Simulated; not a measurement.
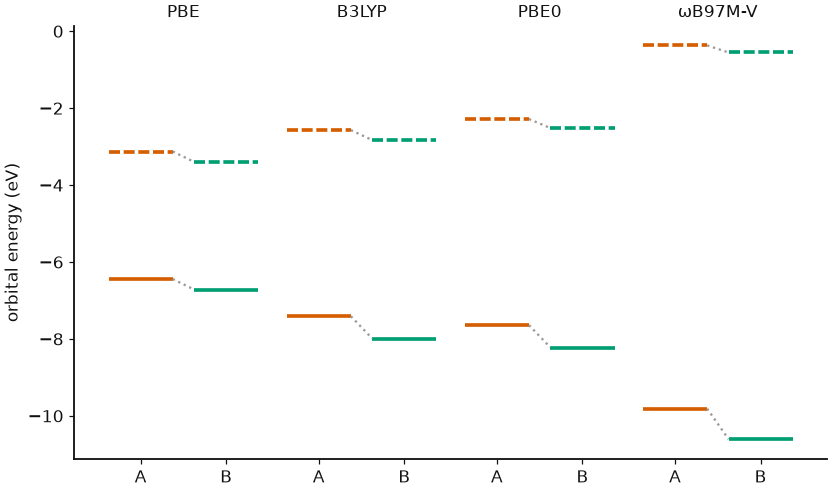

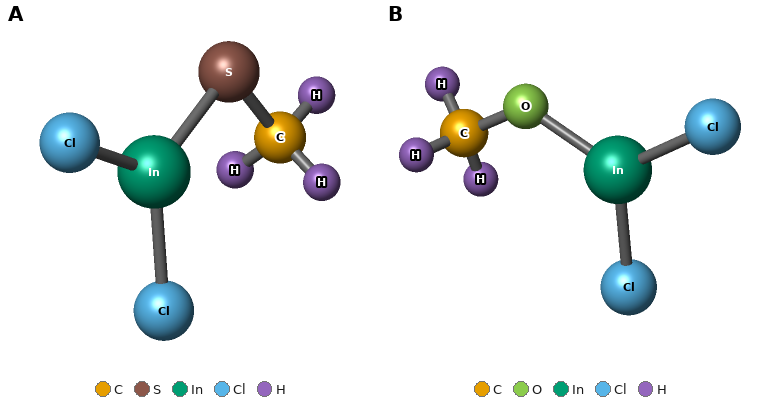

One change: A, CH₃Cl₂InS (SMILES C[S][In]([Cl])[Cl]), becomes B, CH₃Cl₂InO (SMILES C[O][In]([Cl])[Cl]). CH₃S (bound through S) on In is replaced by CH₃O (bound through O). HOMO (solid) and LUMO (dashed) computed in def2-TZVPP at PBE0-D4/def2-TZVP geometries, both minima by their frequencies, gas phase.

Question: What does the change do to HOMO and LUMO?

Answer: PBE: the HOMO falls by 0.27 eV, the LUMO falls by 0.27 eV, and the separation goes from 3.32 to 3.32 eV. B3LYP: the HOMO falls by 0.58 eV, the LUMO falls by 0.26 eV, and the separation goes from 4.84 to 5.16 eV. PBE0: the HOMO falls by 0.58 eV, the LUMO falls by 0.24 eV, and the separation goes from 5.36 to 5.71 eV. ωB97M-V: the HOMO falls by 0.80 eV, the LUMO falls by 0.18 eV, and the separation goes from 9.44 to 10.05 eV.

Question: Do the functionals agree on the effect?

Answer: They agree on the direction for both levels; the HOMO shift lies between −0.80 and −0.27 eV and the LUMO shift between −0.27 and −0.18 eV, while the separations themselves differ by up to 6.7 eV between functionals.

Caveats: core potentials past krypton; spin-orbit coupling is left out, and with In it can shift these values; one conformer of each flexible molecule.
